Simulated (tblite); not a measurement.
CH₅ClOSSi: nudged elastic band

CH₅ClOSSi, computed with GFN2-xTB, R-SCC (tblite 0.8.0).

The geometry comes from this level: GFN2-xTB.

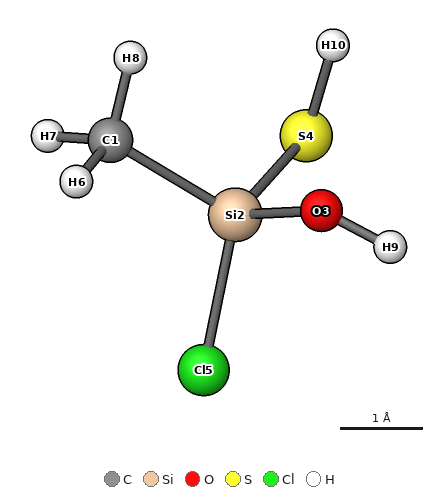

*The input geometry (ball-and-stick view, seen at a tilt; atoms are numbered from 1 in the order of the input).*

Bond lengths as drawn: Cl–Si 2.02 Å, C–H 1.09 Å, C–Si 1.89 Å, H–O 0.96 Å, H–S 1.33 Å, O–Si 1.62 Å and S–Si 2.17 Å.

**Summary**

- outcome: converged
- hardware: 1 thread of Intel Xeon @ 2.50GHz (Skylake/Cascade Lake), 189 GiB of memory available, shared host
- wall time: 2.6 s
- peak memory: 0.093 GiB

**Input (script.py)**
```python
import json
import numpy as np
from ase.io import read
from tblite.ase import TBLite
from ase.units import kcal, mol as mol_
from ase.units import Debye
from ase.optimize import BFGS
from ase.mep import NEB
from ase.optimize import MDMin

molecule = read("input.sdf")
start = molecule.get_positions()

molecule.calc = TBLite(method="GFN2-xTB", accuracy=0.1, verbosity=0)
BFGS(molecule, logfile=None).run(fmax=0.01, steps=300)
end = molecule.copy()
ids, moving = [3, 1, 0, 5], [5, 6, 7]
end.rotate_dihedral(*ids, 120, indices=moving)
end.calc = TBLite(
    method="GFN2-xTB",
    charge=0,
    multiplicity=1,
    accuracy=0.1,
    verbosity=0,
)
BFGS(end, logfile=None).run(fmax=0.01, steps=300)
print(f"dihedral: start {molecule.get_dihedral(*ids):.1f}, end {end.get_dihedral(*ids):.1f} degrees")
images = [molecule]
span = (end.get_dihedral(*ids) - molecule.get_dihedral(*ids)) % 360
for n in range(1, 6):
    im = molecule.copy()
    im.rotate_dihedral(*ids, span * n / 6, indices=moving)
    im.calc = TBLite(
    method="GFN2-xTB",
    charge=0,
    multiplicity=1,
    accuracy=0.1,
    verbosity=0,
)
    images.append(im)
images.append(end)
neb = NEB(images, k=0.1, climb=True, method="improvedtangent", remove_rotation_and_translation=True)
opt = MDMin(neb, logfile="-")
done = opt.run(fmax=0.05, steps=200)
e = np.array([im.get_potential_energy() for im in images])
print("converged:", done)
print("image  dihedral   E - E(start)/(kcal/mol)")
for n, im in enumerate(images):
    print(f"{n:4d} {im.get_dihedral(*ids):9.1f} {(e[n] - e[0]) / (kcal / mol_):14.5f}")
print(f"barrier forward {(e.max() - e[0]) / (kcal / mol_):.5f}, backward {(e.max() - e[-1]) / (kcal / mol_):.5f} kcal/mol")
json.dump(dict(energy=molecule.get_potential_energy(), forces=molecule.get_forces().tolist(), dipole=molecule.get_dipole_moment().tolist(), charges=molecule.get_charges().tolist(),
               symbols=molecule.get_chemical_symbols(), start=start.tolist(), final=molecule.positions.tolist(), success=bool(done), scan_energies=e.tolist(), frames=[im.positions.tolist() for im in images]), open("results.json", "w"))
```

**File input.sdf**
```

     RDKit          3D

 10  9  0  0  0  0  0  0  0  0999 V2000
   -1.2917    0.5888   -0.0020 C   0  0  0  0  0  0  0  0  0  0  0  0
    0.5586    0.1969    0.0077 Si  0  0  2  0  0  4  0  0  0  0  0  0
    0.8313   -0.5947   -1.3826 O   0  0  0  0  0  0  0  0  0  0  0  0
    1.1100   -1.0773    1.6735 S   0  0  0  0  0  0  0  0  0  0  0  0
    1.7128    1.8482    0.1395 Cl  0  0  0  0  0  0  0  0  0  0  0  0
   -1.5403    1.2300   -0.8416 H   0  0  0  0  0  0  0  0  0  0  0  0
   -1.5929    1.0973    0.9092 H   0  0  0  0  0  0  0  0  0  0  0  0
   -1.8846   -0.3163   -0.0908 H   0  0  0  0  0  0  0  0  0  0  0  0
    1.7018   -0.8582   -1.6762 H   0  0  0  0  0  0  0  0  0  0  0  0
    0.3950   -2.1147    1.2632 H   0  0  0  0  0  0  0  0  0  0  0  0
  2  1  1  0
  3  2  1  0
  4  2  1  0
  2  5  1  6
  6  1  1  0
  7  1  1  0
  8  1  1  0
  9  3  1  0
 10  4  1  0
M  END
$$$$
```

Run as:
```bash
python script.py
```

**The program's output**
```
dihedral: start 179.8, end 299.4 degrees
       Step     Time          Energy          fmax
MDMin:    0 18:31:37     -500.340047        0.059258
MDMin:    1 18:31:37     -500.340226        0.057231
MDMin:    2 18:31:38     -500.340510        0.033609
converged: True
image  dihedral   E - E(start)/(kcal/mol)
   0     179.8        0.00000
   1     199.7        0.12495
   2     219.5        0.32084
   3     239.4        0.39261
   4     259.3        0.26938
   5     279.2        0.07448
   6     299.4        0.00031
barrier forward 0.39261, backward 0.39230 kcal/mol
```

**The last band as extended XYZ (Å, eV, eV/Å)**
```
10
Properties=species:S:1:pos:R:3 image=0 energy=-500.35753
C    -1.2917    0.5888   -0.0020
Si    0.5584    0.1969    0.0077
O     0.8314   -0.5947   -1.3825
S     1.1100   -1.0773    1.6735
Cl    1.7128    1.8482    0.1395
H    -1.5402    1.2300   -0.8416
H    -1.5929    1.0972    0.9091
H    -1.8845   -0.3162   -0.0908
H     1.7017   -0.8582   -1.6762
H     0.3950   -2.1147    1.2632
10
Properties=species:S:1:pos:R:3 image=1 energy=-500.35212
C    -1.2913    0.5898    0.0060
Si    0.5585    0.1967    0.0249
O     0.8515   -0.5308   -1.3960
S     1.0848   -1.1539    1.6383
Cl    1.7124    1.8382    0.2490
H    -1.5894    0.9634   -0.9683
H    -1.5419    1.3434    0.7461
H    -1.8853   -0.2936    0.2180
H     1.7256   -0.7826   -1.6885
H     0.3751   -2.1706    1.1704
10
Properties=species:S:1:pos:R:3 image=2 energy=-500.34362
C    -1.2915    0.5902    0.0141
Si    0.5586    0.1953    0.0419
O     0.8719   -0.4669   -1.4066
S     1.0605   -1.2290    1.5995
Cl    1.7107    1.8232    0.3581
H    -1.6457    0.6706   -1.0087
H    -1.5011    1.5293    0.5166
H    -1.8703   -0.1844    0.5073
H     1.7503   -0.7064   -1.6971
H     0.3565   -2.2219    1.0748
10
Properties=species:S:1:pos:R:3 image=3 energy=-500.34051
C    -1.2916    0.5905    0.0224
Si    0.5583    0.1928    0.0586
O     0.8924   -0.4032   -1.4139
S     1.0365   -1.3021    1.5566
Cl    1.7067    1.8031    0.4664
H    -1.7050    0.3778   -0.9585
H    -1.4727    1.6380    0.2417
H    -1.8391    0.0014    0.7518
H     1.7751   -0.6294   -1.7021
H     0.3394   -2.2688    0.9769
10
Properties=species:S:1:pos:R:3 image=4 energy=-500.34585
C    -1.2913    0.5905    0.0308
Si    0.5574    0.1896    0.0751
O     0.9128   -0.3393   -1.4178
S     1.0124   -1.3730    1.5099
Cl    1.7002    1.7779    0.5736
H    -1.7629    0.1112   -0.8212
H    -1.4588    1.6595   -0.0540
H    -1.7933    0.2470    0.9302
H     1.7997   -0.5521   -1.7034
H     0.3237   -2.3114    0.8767
10
Properties=species:S:1:pos:R:3 image=5 energy=-500.35431
C    -1.2908    0.5902    0.0390
Si    0.5561    0.1859    0.0914
O     0.9334   -0.2751   -1.4184
S     0.9886   -1.4414    1.4595
Cl    1.6918    1.7478    0.6792
H    -1.8151   -0.1051   -0.6087
H    -1.4609    1.5919   -0.3428
H    -1.7368    0.5303    1.0270
H     1.8242   -0.4752   -1.7006
H     0.3096   -2.3495    0.7742
10
Properties=species:S:1:pos:R:3 image=6 energy=-500.35752
C    -1.2909    0.5868    0.0476
Si    0.5549    0.1807    0.1083
O     0.9544   -0.2078   -1.4158
S     0.9654   -1.5077    1.4054
Cl    1.6823    1.7137    0.7842
H    -1.8636   -0.2523   -0.3349
H    -1.4733    1.4361   -0.6028
H    -1.6748    0.8300    1.0338
H     1.8489   -0.3973   -1.6938
H     0.2967   -2.3821    0.6679
```
